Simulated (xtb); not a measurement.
SiH$_{3}$ (charge +1): geometry relaxation (part 1 of 2)

System: SiH$_{3}$, charge +1.
Method: GFN2-xTB (xtb 6.7.1 later snapshot).

The geometry comes from this level: PBE0-D4/def2-TZVP.

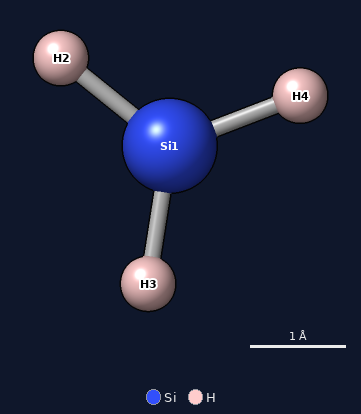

The input geometry (ball-and-stick view, seen at a tilt; atoms are numbered from 1 in the order of the input).

Input file (geom.xyz):
```
4
H3Si
Si     0.00000     0.00000     0.00000
H      0.68690     0.67540     1.11300
H     -0.11840    -1.46720    -0.00990
H     -0.56850     0.79170    -1.10310
```

Machine: 1 thread of Arm Neoverse V2, 24 GiB of memory available, shared host.

Command:
```bash
xtb geom.xyz --opt vtight -c 1 --gfn2 --parallel 1 | tee out.txt
```

The program's output:
```
* xtb version 6.7.1
   ID    Z sym.   atoms
    1   14 Si     1
    2    1 H      2-4

           -------------------------------------------------
          |                Calculation Setup                |
           -------------------------------------------------

          program call               : xtb geom.xyz --opt vtight -c 1 --gfn2 --parallel 1
          coordinate file            : geom.xyz
          omp threads                :                     1

           -------------------------------------------------
          |                 G F N 2 - x T B                 |
           -------------------------------------------------

      * Hamiltonian:
        H0-scaling (s, p, d)           1.850000    2.230000    2.230000
        zeta-weighting                 0.500000
      * Dispersion:
        s8                             2.700000
        a1                             0.520000
        a2                             5.000000
        s9                             5.000000
      * Repulsion:
        kExp                           1.500000    1.000000
        rExp                           1.000000
      * Coulomb:
        alpha                          2.000000
        third order                    shell-resolved
        anisotropic                    true
        a3                             3.000000
        a5                             4.000000
        cn-shift                       1.200000
        cn-exp                         4.000000
        max-rad                        5.000000

          ...................................................
          :                      SETUP                      :
          :.................................................:
          :  # basis functions                  13          :
          :  # atomic orbitals                  12          :
          :  # shells                            6          :
          :  # electrons                         6          :
          :  max. iterations                   250          :
          :  Hamiltonian                  GFN2-xTB          :
          :  restarted?                      false          :
          :  GBSA solvation                  false          :
          :  PC potential                    false          :
          :  electronic temp.          300.0000000     K    :
          :  accuracy                    1.0000000          :
          :  -> integral cutoff          0.2500000E+02      :
          :  -> integral neglect         0.1000000E-07      :
          :  -> SCF convergence          0.1000000E-05 Eh   :
          :  -> wf. convergence          0.1000000E-03 e    :
          :  Broyden damping             0.4000000          :
          :  net charge                          1          :
          :  unpaired electrons                  0          :
          ...................................................

 iter      E             dE          RMSdq      gap      omega  full diag
   1     -2.7695139 -0.276951E+01  0.159E+01    4.70       0.0  T
   2     -2.8111314 -0.416175E-01  0.108E+01    3.92       1.0  T
   3     -2.8087637  0.236774E-02  0.231E+00    3.58       1.0  T
   4     -2.8121627 -0.339905E-02  0.879E-01    4.25       1.0  T
   5     -2.8140924 -0.192963E-02  0.346E-01    3.95       1.0  T
   6     -2.8142235 -0.131126E-03  0.147E-01    4.06       1.0  T
   7     -2.8142454 -0.219457E-04  0.816E-02    4.04       1.0  T
   8     -2.8142550 -0.960426E-05  0.908E-04    4.03      55.0  T
   9     -2.8142550  0.443403E-08  0.192E-03    4.03      26.1  T
  10     -2.8142550 -0.547372E-08  0.101E-05    4.03    4935.3  T
  11     -2.8142550 -0.141664E-12  0.161E-07    4.03  100000.0  T

   *** convergence criteria satisfied after 11 iterations ***

         #    Occupation            Energy/Eh            Energy/eV
      -------------------------------------------------------------
         1        2.0000           -0.9985782             -27.1727
         2        2.0000           -0.6959353             -18.9374
         3        2.0000           -0.6959307             -18.9372 (HOMO)
         4                         -0.5479380             -14.9102 (LUMO)
         5                         -0.4768306             -12.9752
         6                         -0.4768224             -12.9750
         7                         -0.4261145             -11.5952
         8                         -0.3827432             -10.4150
       ...                                ...                  ...
        12                          0.3356814               9.1344
      -------------------------------------------------------------
                  HL-Gap            0.1479927 Eh            4.0271 eV
             Fermi-level           -0.6219343 Eh          -16.9237 eV

 SCC (total)                   0 d,  0 h,  0 min,  0.001 sec
 SCC setup                      ...        0 min,  0.000 sec (  3.981%)
 Dispersion                     ...        0 min,  0.000 sec (  1.557%)
 classical contributions        ...        0 min,  0.000 sec (  0.315%)
 integral evaluation            ...        0 min,  0.000 sec ( 11.043%)
 iterations                     ...        0 min,  0.001 sec ( 67.380%)
 molecular gradient             ...        0 min,  0.000 sec ( 10.300%)
 printout                       ...        0 min,  0.000 sec (  4.759%)

         :::::::::::::::::::::::::::::::::::::::::::::::::::::
         ::                     SUMMARY                     ::
         :::::::::::::::::::::::::::::::::::::::::::::::::::::
         :: total energy              -2.788424147052 Eh    ::
         :: gradient norm              0.004622810112 Eh/a0 ::
         :: HOMO-LUMO gap              4.027086164657 eV    ::
         ::.................................................::
         :: SCC energy                -2.814255024929 Eh    ::
         :: -> isotropic ES            0.140244160355 Eh    ::
         :: -> anisotropic ES         -0.014162511570 Eh    ::
         :: -> anisotropic XC         -0.009049833461 Eh    ::
         :: -> dispersion             -0.000552054167 Eh    ::
         :: repulsion energy           0.025830877877 Eh    ::
         :: add. restraining           0.000000000000 Eh    ::
         :: total charge               1.000000000000 e     ::
         :::::::::::::::::::::::::::::::::::::::::::::::::::::

      -----------------------------------------------------------
     |                   =====================                   |
     |                        A N C O P T                        |
     |                   =====================                   |
     |               Approximate Normal Coordinate               |
     |                Rational Function Optimizer                |
      -----------------------------------------------------------

          ...................................................
          :                      SETUP                      :
          :.................................................:
          :   optimization level         verytight          :
          :   max. optcycles                   200          :
          :   ANC micro-cycles                  20          :
          :   degrees of freedom                 6          :
          :.................................................:
          :   RF solver                   davidson          :
          :   write xtbopt.log                true          :
          :   linear?                        false          :
          :   energy convergence         0.1000000E-06 Eh   :
          :   grad. convergence          0.2000000E-03 Eh/α :
          :   maximum RF displ.          1.0000000          :
          :   Hlow (freq-cutoff)         0.1000000E-01      :
          :   Hmax (freq-cutoff)         5.0000000          :
          :   S6 in model hess.         20.0000000          :
          ...................................................

generating ANC from exact Hessian ...
Using Lindh-Hessian (1995)
 Shifting diagonal of input Hessian by    9.9535881466254941E-003
 Lowest  eigenvalues of input Hessian
    0.000000    0.000000    0.000000    0.000000    0.000000    0.000000
    0.010000    0.037688    0.037689    0.247170    0.616613    0.616649
 Highest eigenvalues
    0.010000    0.037688    0.037689    0.247170    0.616613    0.616649

........................................................................
.............................. CYCLE    1 ..............................
........................................................................

 iter      E             dE          RMSdq      gap      omega  full diag
   1     -2.8142550 -0.281426E+01  0.152E-07    4.03       0.0  T
   2     -2.8142550 -0.177636E-14  0.157E-08    4.03  100000.0  T
   3     -2.8142550 -0.399680E-14  0.927E-09    4.03  100000.0  T
     SCC iter.                  ...        0 min,  0.000 sec
     gradient                   ...        0 min,  0.000 sec
 * total energy  :    -2.7884241 Eh     change       -0.4440892E-15 Eh
   gradient norm :     0.0046228 Eh/α   predicted     0.0000000E+00 (-100.00%)
   displ. norm   :     0.0186966 α      lambda       -0.8642755E-04
   maximum displ.:     0.0186964 α      in ANC's #4, #3, #1, ...

........................................................................
.............................. CYCLE    2 ..............................
........................................................................

 iter      E             dE          RMSdq      gap      omega  full diag
   1     -2.8155669 -0.281557E+01  0.625E-02    4.04       0.0  T
   2     -2.8155671 -0.169469E-06  0.369E-02    4.03       1.4  T
   3     -2.8155671 -0.292509E-07  0.365E-03    4.03      13.7  T
   4     -2.8155671 -0.351963E-08  0.154E-03    4.03      32.4  T
   5     -2.8155671 -0.115824E-08  0.341E-04    4.03     146.7  T
   6     -2.8155671 -0.463851E-11  0.800E-06    4.03    6247.2  T
     SCC iter.                  ...        0 min,  0.000 sec
     gradient                   ...        0 min,  0.000 sec
 * total energy  :    -2.7884763 Eh     change       -0.5210898E-04 Eh
   gradient norm :     0.0009265 Eh/α   predicted    -0.4323019E-04 ( -17.04%)
   displ. norm   :     0.0070372 α      lambda       -0.4340029E-05
   maximum displ.:     0.0070291 α      in ANC's #4, #1, #3, ...

........................................................................
.............................. CYCLE    3 ..............................
........................................................................

 iter      E             dE          RMSdq      gap      omega  full diag
   1     -2.8160575 -0.281606E+01  0.236E-02    4.04       0.0  T
   2     -2.8160575 -0.237856E-07  0.139E-02    4.04       3.6  T
   3     -2.8160575 -0.412095E-08  0.137E-03    4.04      36.4  T
   4     -2.8160575 -0.498309E-09  0.579E-04    4.04      86.4  T
   5     -2.8160575 -0.161874E-09  0.128E-04    4.04     389.7  T
     SCC iter.                  ...        0 min,  0.000 sec
     gradient                   ...        0 min,  0.000 sec
 * total energy  :    -2.7884778 Eh     change       -0.1499508E-05 Eh
   gradient norm :     0.0005032 Eh/α   predicted    -0.2170976E-05 (  44.78%)
   displ. norm   :     0.0033417 α      lambda       -0.8513006E-06
   maximum displ.:     0.0024378 α      in ANC's #4, #1, #3, ...

........................................................................
.............................. CYCLE    4 ..............................
........................................................................

 iter      E             dE          RMSdq      gap      omega  full diag
   1     -2.8158874 -0.281589E+01  0.140E-02    4.04       0.0  T
   2     -2.8158874 -0.402503E-08  0.869E-03    4.04       5.8  T
   3     -2.8158874 -0.992946E-09  0.712E-04    4.04      70.3  T
   4     -2.8158874 -0.130136E-09  0.224E-04    4.04     222.9  T
     SCC iter.                  ...        0 min,  0.000 sec
     gradient                   ...        0 min,  0.000 sec
 * total energy  :    -2.7884782 Eh     change       -0.4734291E-06 Eh
   gradient norm :     0.0001491 Eh/α   predicted    -0.4262440E-06 (  -9.97%)
   displ. norm   :     0.0146873 α      lambda       -0.1411150E-05
   maximum displ.:     0.0140753 α      in ANC's #1, #4, #3, ...

........................................................................
.............................. CYCLE    5 ..............................
........................................................................

 iter      E             dE          RMSdq      gap      omega  full diag
   1     -2.8155849 -0.281558E+01  0.713E-02    4.03       0.0  T
   2     -2.8155850 -0.525212E-07  0.455E-02    4.03       1.1  T
   3     -2.8155850 -0.218072E-07  0.285E-03    4.03      17.6  T
   4     -2.8155850 -0.113167E-08  0.476E-04    4.03     105.0  T
   5     -2.8155850 -0.304992E-10  0.127E-04    4.03     394.7  T
     SCC iter.                  ...        0 min,  0.000 sec
     gradient                   ...        0 min,  0.000 sec
 * total energy  :    -2.7884710 Eh     change        0.7190063E-05 Eh
   gradient norm :     0.0012568 Eh/α   predicted    -0.7045144E-06 (-109.80%)
   displ. norm   :     0.0128062 α      lambda       -0.9813168E-05
   maximum displ.:     0.0121004 α      in ANC's #1, #4, #3, ...
```

Time and hardware: the xtb run behind this (4 atoms in its input) took 0.02 s (wall time) on one thread of Arm Neoverse V2. The machine was shared with other jobs, which can slow a run.
